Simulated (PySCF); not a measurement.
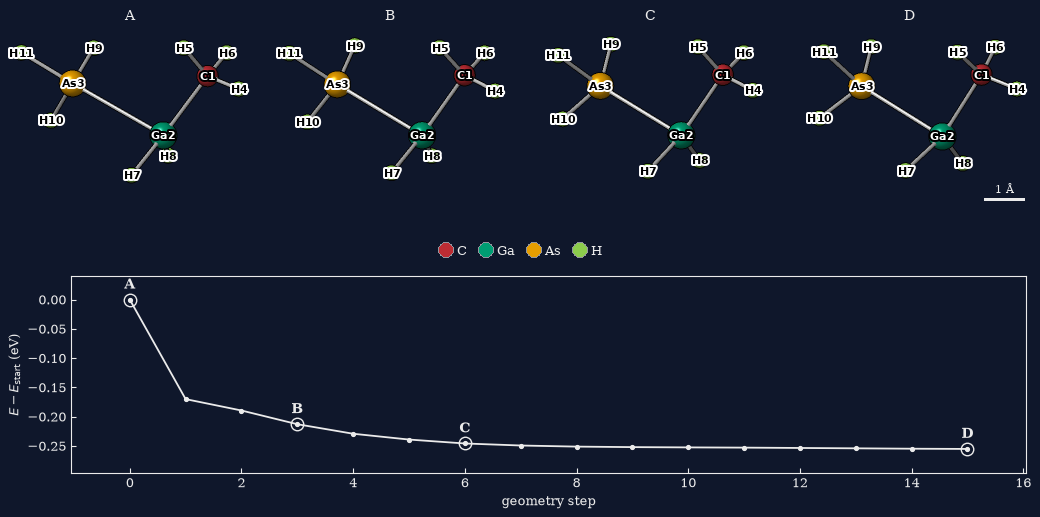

Frames of a relaxation of CH8AsGa, marked on the history of the run. A ball-and-stick model, seen at a tilt.

The start comes from GFN2-xTB. Its atoms were then displaced at random by about 0.01 Å.

The calculation used PBE0-D3(BJ)/def2-SVP geometry optimisation, gas phase (PySCF 2.14.0, density-fitted response routines). 

What happens along the run?

Over 15 geometry steps the energy falls by 0.255 eV. The largest move after the best rigid fit is that of H11, 0.79 Å. By element the largest moves are H 0.79 Å, As 0.37 Å, C 0.16 Å, Ga 0.07 Å. Near-neighbour distances that change, for instance: Ga2–As3 2.800 → 2.675 Å, C1–H4 1.080 → 1.103 Å, C1–H5 1.113 → 1.101 Å, As3–H10 1.501 → 1.512 Å. Among the angles between lasting bonds that change: Ga2–As3–H11 161.0° → 120.8°, Ga2–As3–H9 103.9° → 121.1°, Ga2–As3–H10 104.1° → 119.3°. Among other motions, groups turn about C1–Ga2 by about 20°. From step 0 to 3: H11 moves most (0.39 Å), energy −0.213 eV. From step 3 to 6: H11 moves most (0.32 Å), energy −0.033 eV. From step 6 to 15: H6 moves most (0.26 Å), energy −0.009 eV.

```
step  E − E(0), eV
   0        0.0000
   1       -0.1699
   2       -0.1894
   3       -0.2128
   4       -0.2291
   5       -0.2390
   6       -0.2457
   7       -0.2492
   8       -0.2511
   9       -0.2519
  10       -0.2524
  11       -0.2528
  12       -0.2534
  13       -0.2540
  14       -0.2547
  15       -0.2551
```

Run time: the PBE0-D3(BJ)/def2-SVP geometry optimisation behind this (11 atoms in its input) took 85 s of wall time on one thread of Arm Neoverse V2, with a peak memory of 0.49 GiB. The host was shared with other jobs.
